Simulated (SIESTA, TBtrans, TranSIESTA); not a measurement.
**1 layer of Cu in Mo(110), on the host's in-plane sites: electron transport, first of a series**

How does the conductance change along a series of junctions, the first being 1 layer of Cu in Mo(110), on the host's in-plane sites? The current runs along the third cell vector; the first and last atoms are layers of the leads.

Main program and level: SIESTA 5.4.2, TranSIESTA 5.4.2 and TBtrans 5.4.2; LDA, numerical atomic orbitals (DZP), PseudoDojo norm-conserving files converted to PSML; Green functions with half-infinite leads, in the first sound run; inputs show where later runs differ.

**1. The structure**

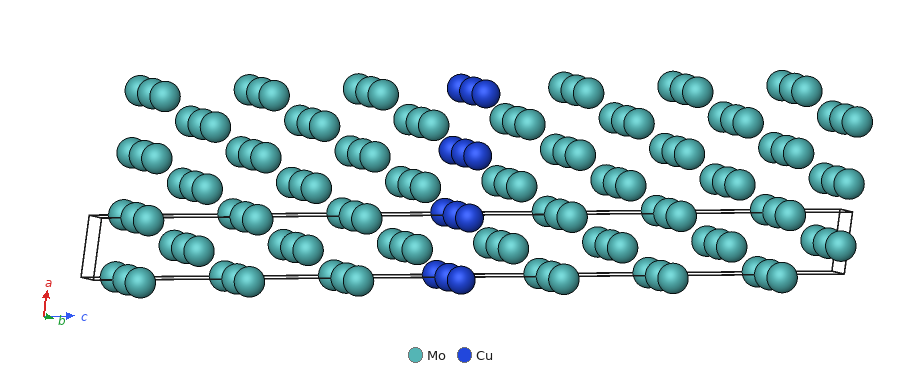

Start, viewed from the side, with the c axis across the page; molybdenum teal, copper blue. 3×2×1 cells are drawn. Some periodic images of atoms are drawn too.

The cell holds 14 atoms: 13 Mo and 1 Cu. Its edges and angles: a = 3.160 Å, b = 2.737 Å, c = 30.756 Å, α = 90.0°, β = 90.0°, γ = 54.7°. Regions: left electrode layer, 4 atoms (4 Mo); scattering region, 6 atoms (5 Mo and 1 Cu); right electrode layer, 4 atoms (4 Mo). The structure's axis is c.

Coordinates:

```xyz
14
Lattice="3.1600 0.0000 0.0000 1.5800 2.2345 0.0000 0.0000 0.0000 30.7555" Properties=species:S:1:pos:R:3 pbc="T T T"
Mo    0.0000    0.0000    1.1172
Mo    1.5800    0.0000    3.3517
Mo    0.0000    0.0000    5.5861
Mo    1.5800    0.0000    7.8206
Mo    0.0000    0.0000   10.0551
Mo    1.5800    0.0000   12.2895
Cu    0.0000    0.0000   14.2605
Mo    1.5800    0.0000   16.2316
Mo    0.0000    0.0000   18.4660
Mo    1.5800    0.0000   20.7005
Mo    0.0000    0.0000   22.9349
Mo    1.5800    0.0000   25.1694
Mo    0.0000    0.0000   27.4039
Mo    1.5800    0.0000   29.6383
```

**2. Bulk run of the lead**

First the electrode alone: a periodic run of one principal layer, saved for the self-energies. Its Fermi level is the reference for all that follows.

ELEC.fdf

```
SystemLabel ELEC
NumberOfAtoms 4
NumberOfSpecies 2
%block ChemicalSpeciesLabel
  1 42 Mo
  2 29 Cu
%endblock ChemicalSpeciesLabel
LatticeConstant 1.0 Ang
%block LatticeVectors
  3.160000 0.000000 0.000000
  1.580000 2.234457 0.000000
  0.000000 0.000000 8.937830
%endblock LatticeVectors
AtomicCoordinatesFormat Ang
%block AtomicCoordinatesAndAtomicSpecies
  0.000000 0.000000 1.117229 1
  1.580000 0.000000 3.351686 1
  0.000000 0.000000 5.586144 1
  1.580000 0.000000 7.820601 1
%endblock AtomicCoordinatesAndAtomicSpecies
XC.Functional LDA
XC.Authors PW92
PAO.BasisSize DZP
PAO.EnergyShift 0.01 Ry
PAO.SplitNorm 0.15
Mesh.Cutoff 300 Ry
ElectronicTemperature 300 K
Spin non-polarized
MaxSCFIterations 200
SCF.MustConverge true
SCF.DM.Tolerance 0.0001
SCF.H.Tolerance 0.001 eV
SCF.Mixer.Method Pulay
SCF.Mixer.Weight 0.05
SCF.Mixer.History 10
WriteMullikenPop 1
%block kgrid.MonkhorstPack
  8 0 0 0.0
  0 10 0 0.0
  0 0 12 0.0
%endblock kgrid.MonkhorstPack
Diag.ParallelOverK true
TS.HS.Save true
TS.DE.Save true
```

Started as:

```console
> OMP_NUM_THREADS=1 mpirun -n 4 siesta ELEC.fdf > s0.lead.out
```

The log of the run:

```text
[set-up: chosen lines alone; mixer, timer, moment and ruler lines and repeats of a warning are left out throughout]
                           *  WELCOME TO SIESTA  *
reinit: Reading from file ELEC.fdf
reinit: System Label: ELEC
Semicore shell(s) with  8 electrons included in the valence for Mo
Semicore shell(s) with  8 electrons included in the valence for Cu
%block PAO.Basis                 # Define Basis set
# WARNING: This information might be incomplete!
Mo                    5                    # Species label, number of l-shells
 n=4   0   1                         # n, l, Nzeta
   2.931
   1.000
 n=5   0   2                         # n, l, Nzeta
   7.672      5.749
   1.000      1.000
 n=4   1   1                         # n, l, Nzeta
   3.353
   1.000
 n=5   1   1                         # n, l, Nzeta
   7.672
   1.000
 n=4   2   2                         # n, l, Nzeta
   5.681      3.893
   1.000      1.000
Cu                    5                    # Species label, number of l-shells
 n=3   0   1                         # n, l, Nzeta
   2.156
   1.000
 n=4   0   2                         # n, l, Nzeta
   6.229      4.484
   1.000      1.000
 n=3   1   1                         # n, l, Nzeta
   2.393
   1.000
 n=4   1   1                         # n, l, Nzeta
   6.229
   1.000
 n=3   2   2                         # n, l, Nzeta
   4.057      2.474
   1.000      1.000
%endblock PAO.Basis
siesta: System type = bulk
initatomlists: Number of atoms, orbitals, and projectors:      4    76    72
redata: Spin configuration                          = none
redata: Mesh Cutoff                                 =   300.0000 Ry
redata: Max. number of SCF Iter                     =      200
Total number of electrons:    56.000000
siesta: k-grid: Number of k-points = 529
Attempting to read DM from file... Failed...
InitMesh: MESH = 32 x 30 x 100 = 96000
InitMesh: Mesh cutoff (required, used) =   300.000   345.970 Ry
[...]
iscf     Eharris(eV)        E_KS(eV)     FreeEng(eV)     dDmax    Ef(eV) dHmax(eV)
   scf:    1    -7623.645919    -7650.603119    -7650.607357  0.483096 -2.132931  6.711250
   scf:    2    -7652.365129    -7651.492569    -7651.496706  0.045834 -2.264530  6.135463
   scf:    3    -7658.502934    -7656.149048    -7656.155744  0.410241 -3.632376  0.272741
   scf:    4    -7656.128481    -7656.149233    -7656.156217  0.032009 -3.505224  0.322329
   scf:    5    -7656.168989    -7656.161096    -7656.168045  0.016603 -3.598247  0.036465
   scf:    6    -7656.161245    -7656.161172    -7656.168111  0.001132 -3.595717  0.032922
   scf:    7    -7656.161393    -7656.161309    -7656.168239  0.001759 -3.604256  0.001255
   scf:    8    -7656.161309    -7656.161309    -7656.168239  0.000028 -3.604322  0.001395
   scf:    9    -7656.161310    -7656.161309    -7656.168239  0.000068 -3.604825  0.000006
SCF Convergence by DM+H criterion
max |DM_out - DM_in|         :     0.0000675055
max |H_out - H_in|      (eV) :     0.0000058543
SCF cycle converged after 9 iterations
[...]
siesta: E_KS(eV) =            -7656.1613
[...]
Max    0.000004    constrained
[...]
siesta: Final energy (eV):
siesta:  Band Struct. =   -1606.158999
siesta:       Kinetic =    2408.513611
siesta:       Hartree =     966.911236
siesta:         Edftu =       0.000000
siesta:       Eso     =       0.000000
siesta:    Ext. field =       0.000000
siesta:         Exch. =   -1002.531003
siesta:         Corr. =    -111.625100
siesta:     Bulk bias =       0.000000
siesta:   Exch.-corr. =   -1114.156103
siesta:  Ion-electron =   -4789.825872
siesta:       Ion-ion =   -5127.604183
siesta:       Ekinion =       0.000000
siesta: D3 dispersion =       0.000000
siesta:         Total =   -7656.161309
siesta:         Fermi =      -3.604825
[...]
WARNING: BASIS_ENTHALPY and BASIS_HARRIS_ENTHALPY files are deprecated. They will be removed in future releases.
[...]
Mulliken Atomic Populations:
Atom #   charge [q] valence [e]  Species
     1     0.000000   14.000000  Mo
     2     0.000000   14.000000  Mo
     3    -0.000000   14.000000  Mo
     4    -0.000000   14.000000  Mo
--------------------
 Total    -0.000000
[...]
Job completed
Job completed
```

Run time: 22 s. Hardware: 4 MPI ranks of Intel Xeon Platinum 8259CL at 2.50GHz (Skylake/Cascade Lake), shared host; peak memory 0.8 GiB.

Numbers from this step:

- free energy: -7656.1682 eV
- Fermi energy: -3.605 eV
- orbitals: 76
- largest coupling past the next principal layer: 0 eV

SIESTA lists orbital radii in bohr. The longest on the lead's atoms, 7.67 bohr, is 4.06 Å, so two such orbitals overlap up to 8.12 Å; the nearest atoms of layers two apart are 11.28 Å apart. The projectors of the pseudopotentials let the Hamiltonian reach a little farther than the overlap.

A principal layer may touch only the next one. The stored Hamiltonian has no element past the next layer.

**3. Self-consistent junction, 0 V, 14 atoms, case layers 1**

This step: LDA, numerical atomic orbitals (DZP), PseudoDojo norm-conserving files converted to PSML; open system by non-equilibrium Green functions (TranSIESTA 5.4.2).

Now the junction itself. A periodic cycle gives a start, then the density is found from Green functions with open boundaries, summed on a complex contour that starts below the deepest valence shell.

DEV.fdf

```
SystemLabel DEV
NumberOfAtoms 14
NumberOfSpecies 2
%block ChemicalSpeciesLabel
  1 42 Mo
  2 29 Cu
%endblock ChemicalSpeciesLabel
LatticeConstant 1.0 Ang
%block LatticeVectors
  3.160000 0.000000 0.000000
  1.580000 2.234457 0.000000
  0.000000 0.000000 30.755542
%endblock LatticeVectors
AtomicCoordinatesFormat Ang
%block AtomicCoordinatesAndAtomicSpecies
  0.000000 0.000000 1.117229 1
  1.580000 0.000000 3.351686 1
  0.000000 0.000000 5.586144 1
  1.580000 0.000000 7.820601 1
  0.000000 0.000000 10.055058 1
  1.580000 0.000000 12.289516 1
  0.000000 0.000000 14.260542 2
  1.580000 0.000000 16.231569 1
  0.000000 0.000000 18.466026 1
  1.580000 0.000000 20.700484 1
  0.000000 0.000000 22.934941 1
  1.580000 0.000000 25.169398 1
  0.000000 0.000000 27.403856 1
  1.580000 0.000000 29.638313 1
%endblock AtomicCoordinatesAndAtomicSpecies
XC.Functional LDA
XC.Authors PW92
PAO.BasisSize DZP
PAO.EnergyShift 0.01 Ry
PAO.SplitNorm 0.15
Mesh.Cutoff 300 Ry
ElectronicTemperature 300 K
Spin non-polarized
MaxSCFIterations 200
SCF.MustConverge true
SCF.DM.Tolerance 0.002
SCF.H.Tolerance 0.03 eV
TS.SCF.DM.Tolerance 0.0001
TS.SCF.H.Tolerance 2.205e-04 Ry
SCF.Mixer.Method Pulay
SCF.Mixer.Weight 0.05
SCF.Mixer.History 10
WriteMullikenPop 1
%block kgrid.MonkhorstPack
  8 0 0 0.0
  0 10 0 0.0
  0 0 2 0.0
%endblock kgrid.MonkhorstPack
%block TS.Elecs
  Left
  Right
%endblock TS.Elecs
%block TS.Elec.Left
  HS ELEC.TSHS
  DM-init bulk
  chemical-potential Left
  semi-inf-direction -A3
  electrode-position 1
  bulk true
  Eta 0.0001 eV
  Out-of-core true
  tbt.Out-of-core false
%endblock TS.Elec.Left
%block TS.Elec.Right
  HS ELEC.TSHS
  DM-init bulk
  chemical-potential Right
  semi-inf-direction +A3
  electrode-position end -1
  bulk true
  Eta 0.0001 eV
  Out-of-core true
  tbt.Out-of-core false
%endblock TS.Elec.Right
%block TS.ChemPots
  Left
  Right
%endblock TS.ChemPots
%block TS.ChemPot.Left
  mu V/2
  contour.eq
    begin
      C-Left
      T-Left
    end
%endblock TS.ChemPot.Left
%block TS.Contour.C-Left
  part circle
  from -130.0 eV + V/2 to -10 kT + V/2
  points 40
  method g-legendre
%endblock TS.Contour.C-Left
%block TS.Contour.T-Left
  part tail
  from prev to inf
  points 10
  method g-fermi
%endblock TS.Contour.T-Left
%block TS.ChemPot.Right
  mu -V/2
  contour.eq
    begin
      C-Right
      T-Right
    end
%endblock TS.ChemPot.Right
%block TS.Contour.C-Right
  part circle
  from -130.0 eV - V/2 to -10 kT - V/2
  points 40
  method g-legendre
%endblock TS.Contour.C-Right
%block TS.Contour.T-Right
  part tail
  from prev to inf
  points 10
  method g-fermi
%endblock TS.Contour.T-Right
TS.Elecs.Neglect.Principal true
TS.Contours.Eq.Pole 2.5 eV
%block TS.Contours.nEq
  neq
%endblock TS.Contours.nEq
%block TS.Contour.nEq.neq
  part line
  from -|V|/2 - 5 kT to |V|/2 + 5 kT
  delta 0.02 eV
  method mid-rule
%endblock TS.Contour.nEq.neq
Diag.ParallelOverK true
SaveElectrostaticPotential true
DM.UseSaveDM true
SolutionMethod transiesta
TS.Voltage 0 eV
TS.SCF.dQ.Converge false
TS.Contours.nEq.Eta 0.005 eV
```

Started as:

```console
> OMP_NUM_THREADS=1 mpirun -n 4 siesta DEV.fdf > s0.scf0.out
```

The log of the run:

```text
[set-up: chosen lines alone; mixer, timer, moment and ruler lines and repeats of a warning are left out throughout]
                           *  WELCOME TO SIESTA  *
reinit: Reading from file DEV.fdf
reinit: System Label: DEV
Semicore shell(s) with  8 electrons included in the valence for Mo
Semicore shell(s) with  8 electrons included in the valence for Cu
# WARNING: This information might be incomplete!
siesta: System type = bulk
initatomlists: Number of atoms, orbitals, and projectors:     14   266   252
redata: Spin configuration                          = none
redata: Mesh Cutoff                                 =   300.0000 Ry
redata: Max. number of SCF Iter                     =      200
Total number of electrons:   201.000000
siesta: k-grid: Number of k-points = 93
Electrode: Left has very few k-points in the semi-infinite direction, at least 20 is recommended.
ts: Voltage                                         =    0.0000 Volts
ts: Electronic temperature                          =  300.000000 K
ts: Solution method                                 =    BTD
ts:           >> Electrodes <<
ts: >> Left
ts:   Semi-infinite direction for electrode         = negative wrt. E3
ts:   Chemical shift                                =    0.000000 eV
ts:   Electronic temperature                        =  300.000000 K
ts:   Bulk H, S in electrode region                 =    T
ts: >> Right
ts:   Semi-infinite direction for electrode         = positive wrt. E3
ts:   Chemical shift                                =    0.000000 eV
ts:   Electronic temperature                        =  300.000000 K
ts:   Bulk H, S in electrode region                 =    T
ts:            >> Residual contour <<
ts:    Number of poles                              =   16
ts:          >> Equilibrium contour <<
 Left principal cell is perfect!
 Right principal cell is perfect!
Attempting to read DM, EDM from TSDE file... Failed...
Attempting to read DM from file... Failed...
transiesta: Initialization run using siesta
InitMesh: MESH = 32 x 30 x 360 = 345600
InitMesh: Mesh cutoff (required, used) =   300.000   378.669 Ry
[...]
iscf     Eharris(eV)        E_KS(eV)     FreeEng(eV)     dDmax    Ef(eV) dHmax(eV)
   scf:    1   -23871.350754   -28005.209408   -28005.232572  1.728140 -1.369683806.796979
   scf:    2   179424.151841    34110.131889    34110.122409 17.377807-13.219791**********
   scf:    3   -43123.677458   -27578.014095   -27578.043668 16.564439 -2.795747719.516425
   scf:    4   -30591.483599   -29925.436518   -29925.448602  2.510556 -2.825482144.351742
   scf:    5   -30016.562214   -29977.358532   -29977.368815  0.246474 -2.733418104.948259
   scf:    6   -30037.652119   -30018.327910   -30018.341687  0.233485 -2.717322 24.231500
   scf:    7   -30023.582825   -30026.446928   -30026.465795  0.187752 -3.393944 28.813202
   scf:    8   -30027.735265   -30027.513591   -30027.533789  0.041696 -3.480074 34.270187
   scf:    9   -29997.004567   -30020.225147   -30020.251070  0.189131 -3.916982 44.306049
   scf:   10   -29961.203969   -30018.953798   -30018.976178  0.352464 -4.723180 18.489794
   scf:   11   -30032.499892   -30026.307985   -30026.330915  0.035498 -4.684281 18.781415
   scf:   12   -30038.839063   -30034.176093   -30034.201276  0.060234 -4.599315 10.798283
[... 49 further cycles ...]
ts-scf:   31   -36700.725365   -36700.823456   -36700.823456  0.001549 -4.782602  0.137393
ts-q:         D        E1        C1        E2        C2         dQ
ts-q:    88.070    55.066     0.935    55.066     0.930 -0.296E-03
ts-scf:   32   -36700.856873   -36700.839158   -36700.839158  0.000314 -4.782602  0.020809
ts-q:    88.070    55.066     0.935    55.066     0.930  0.815E-03
ts-scf:   33   -36700.890992   -36700.864365   -36700.864365  0.000742 -4.782602  0.018743
ts-q:    88.070    55.066     0.935    55.066     0.930  0.102E-03
ts-scf:   34   -36700.863463   -36700.864380   -36700.864380  0.001234 -4.782602  0.019596
ts-q:    88.070    55.066     0.935    55.066     0.930  0.534E-03
ts-scf:   35   -36700.890935   -36700.877380   -36700.877380  0.000254 -4.782602  0.012467
ts-q:    88.070    55.066     0.935    55.066     0.930  0.534E-03
ts-scf:   36   -36700.889206   -36700.883294   -36700.883294  0.000503 -4.782602  0.014233
ts-q:    88.070    55.066     0.935    55.066     0.930  0.637E-03
ts-scf:   37   -36700.888367   -36700.885765   -36700.885765  0.000157 -4.782602  0.018769
ts-q:    88.070    55.066     0.935    55.066     0.930  0.422E-03
ts-scf:   38   -36700.884988   -36700.885515   -36700.885515  0.000314 -4.782602  0.010955
ts-q:    88.070    55.066     0.935    55.066     0.930  0.388E-03
ts-scf:   39   -36700.882822   -36700.884191   -36700.884191  0.000108 -4.782602  0.006791
ts-q:    88.070    55.066     0.935    55.066     0.930  0.218E-03
ts-scf:   40   -36700.877653   -36700.881032   -36700.881032  0.000207 -4.782602  0.002588
ts-q:    88.070    55.066     0.935    55.066     0.930  0.209E-03
ts-scf:   41   -36700.878408   -36700.879726   -36700.879726  0.000052 -4.782602  0.003715
ts-q:    88.070    55.066     0.935    55.066     0.930  0.251E-03
ts-scf:   42   -36700.882570   -36700.881121   -36700.881121  0.000042 -4.782602  0.001605
SCF Convergence by DM+H criterion
max |DM_out - DM_in|         :     0.0000422258
max |H_out - H_in|      (eV) :     0.0016051654
     Q(TS) - Q(dev)          :     0.0002511617
SCF cycle converged after 42 iterations
[...]
siesta: E_KS(eV) =           -30035.9920
[...]
Max    1.056881    constrained
[...]
Max    1.056881    constrained
[...]
transiesta: Charge distribution, target =    201.00000
Total charge                  [Q]  :    201.00025
Device                        [D]  :     88.06993
Left                          [E1] :    55.06550
Left                 / device [C1] :     0.93512
Right                         [E2] :    55.06550
Right                / device [C2] :     0.92970
Other                         [O]  :      0.93450
Excess charge                [dQ]  :  2.51162E-04
[...]
siesta: Final energy (eV):
siesta:  Band Struct. =   -6208.147754
siesta:       Kinetic =   10181.626144
siesta:       Hartree =    6527.029124
siesta:         Edftu =       0.000000
siesta:       Eso     =       0.000000
siesta:    Ext. field =       0.000000
siesta:         Exch. =   -3838.802747
siesta:         Corr. =    -407.835092
siesta:     Bulk bias =       0.000000
siesta:   Exch.-corr. =   -4246.637839
siesta:  Ion-electron =  -25027.835091
siesta:       Ion-ion =  -17470.174314
siesta:       Ekinion =       0.000000
siesta: D3 dispersion =       0.000000
siesta:         Total =  -30035.991976
ts:         E-dN  =       0.000000
ts:     Band Stru =   -2880.304174
ts:       Kinetic =    5375.561376
ts:      Ion-elec =  -26886.659468
ts:         Total =  -36700.881121
siesta:         Fermi =      -4.782602
siesta: Atomic forces (eV/Ang):
siesta:      1   -0.000000   -0.000000    0.001843
siesta:      2    0.000000    0.000000   -0.000946
siesta:      3   -0.000002    0.000000    0.001215
siesta:      4    0.000002   -0.000002   -0.258136
siesta:      5   -0.000001    0.000001    0.266660
siesta:      6   -0.000000   -0.000001   -1.053121
siesta:      7    0.000001    0.000003    0.004770
siesta:      8   -0.000000   -0.000001    1.056881
siesta:      9   -0.000001   -0.000001   -0.259565
siesta:     10   -0.000000    0.000002   -0.049483
siesta:     11    0.000001   -0.000002    0.281903
siesta:     12   -0.000001    0.000000    0.016841
siesta:     13   -0.000000    0.000000    0.001727
siesta:     14    0.000000    0.000000   -0.001645
siesta: ----------------------------------------
siesta:    Tot   -0.000000    0.000000    0.008944
[...]
WARNING: BASIS_ENTHALPY and BASIS_HARRIS_ENTHALPY files are deprecated. They will be removed in future releases.
[...]
Mulliken Atomic Populations:
Atom #   charge [q] valence [e]  Species
     1     0.000000   14.000000  Mo
     2    -0.000001   14.000001  Mo
     3    -0.000087   14.000087  Mo
     4    -0.000222   14.000222  Mo
     5     0.018211   13.981789  Mo
     6    -0.092020   14.092020  Mo
     7     0.147828   18.852172  Cu
     8    -0.091737   14.091737  Mo
     9     0.016995   13.983005  Mo
    10    -0.001615   14.001615  Mo
    11     0.002639   13.997361  Mo
    12    -0.000242   14.000242  Mo
    13     0.000001   13.999999  Mo
    14    -0.000000   14.000000  Mo
--------------------
 Total    -0.000251
[...]
Job completed
Job completed
```

Elapsed: 8.2 min, on 4 MPI ranks; peak memory 1.1 GiB.

Numbers from this step:

```
orbitals                         : 266
excess charge of the open region : 2.51e-4 e
```

The open region is not held to a fixed charge; it ends 2.5e-4 electron over neutrality, which is small. The largest force on an atom between the electrode layers and over 3 Å from them is 1.1 eV/Å, so this geometry lies well off its minimum at this level.

(Continued in part 2 of 4.)

[Logs are printed without paths, hosts, clocks, repeated set-up lines and the standing remarks that a program may print on its own settings, such as how far it seeks lower states.]

[Hosts, paths, dates, database ids (printed as entryN), source tags and the programs' standing remarks are cut or masked in the printed files.]

[The hand estimate by Mott's formula is printed only where it lies within 25 % of the full integral.]
